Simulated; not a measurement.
The calculation's input:

```
crystal:
  periodic: [false, false, false]
  atoms:
    - {symbol: Na, position_ang: [0.609542, -1.828127, 2.970452]}
    - {symbol: O, position_ang: [1.073523, 1.952301, 1.186592]}
    - {symbol: S, position_ang: [-0.967504, 0.127750, 2.741377]}
    - {symbol: Si, position_ang: [0.219854, 0.515599, 1.083902]}
    - {symbol: H, position_ang: [0.935563, 2.374046, 2.041585]}
    - {symbol: H, position_ang: [-0.457844, 0.517777, -0.247670]}
    - {symbol: H, position_ang: [1.269086, -0.604994, 0.951868]}
basis:
  gaussian:
    orbitals: def2-TZVPD
output: {forces: true, orbitals: {seedname: orbitals}}
hamiltonian:
  xc: pbe0
```

Launched as:

```sh
dft run input.yaml --threads 2 --pin off --max-ram 4350MiB --events-out events.jsonl --progress --plain --runs-dir runs
```

Geometry: PBE0-D3(BJ)/def2-SVP.

These are results of isolated molecule in a Gaussian basis; Kohn-Sham density functional theory, functional PBE0, not measurements.

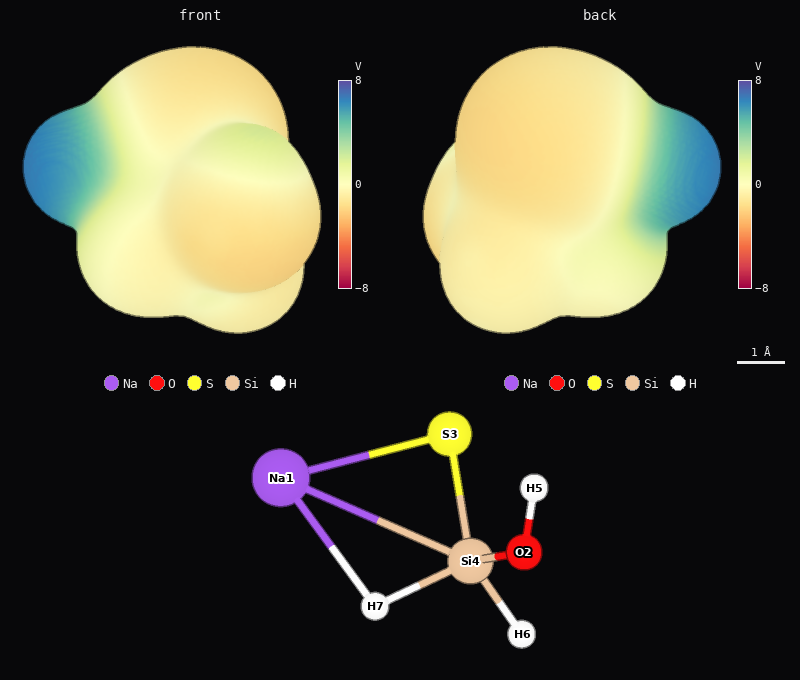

H3NaOSSi. The molecular electrostatic potential painted on the density surface at 0.002 e/bohr³, seen from the front and from behind; the colour scale runs from red (negative) to blue (positive). The bare structure is drawn below in the same view.

> Where is the surface potential most negative and most positive?

The most negative region (about −1.9 V) lies over O2, the most positive (about +6.6 V) over Na1. O2 is a likely acceptor of a hydrogen bond.

> What dipole moment does the calculation give?

Its dipole moment is 8.20 D.

Time and hardware: the run behind this (7 atoms in its input) took 6.3 s on 2 threads of Arm Neoverse V1. The host was shared with other jobs. The program was a development build.
